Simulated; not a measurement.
# States layer by layer in 2H-WS₂ under honeycomb ZnO

The density of states of 2H-WS₂ under honeycomb ZnO, projected onto the atoms of each layer (PBE-D3(BJ), 18 × 18 k-points in the plane). Symbols along the top name the layers, the dashed line is the valence edge. The brightest or darkest 1 % of values share one colour.

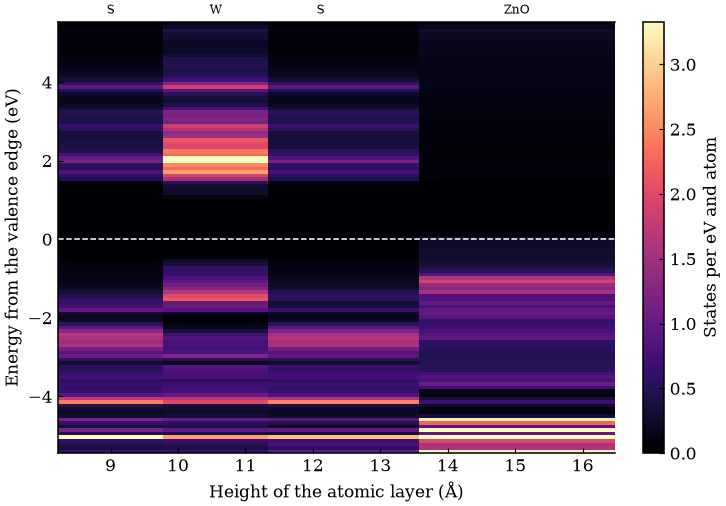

On this mesh of k-points the gap is 0.94 eV, and no layer has states in it. In the top 1 eV of the valence band the ZnO layer at 15.0 Å has the most states per atom (0.48 per eV), in the lowest 1 eV of the conduction band the W layer at 10.6 Å (1.03). Spin–orbit coupling is left out. Both sheets share one cell in the plane, so at least one of them is strained.

Values given without a source come from calculations.

The run (SCF, bands and DOS, PBE-D3(BJ), ZnWS2O, 5 atoms, k-mesh 18×18×1, cutoff 420 eV) took 24 s on 2 threads of Intel Xeon at 2.70GHz, shared host.
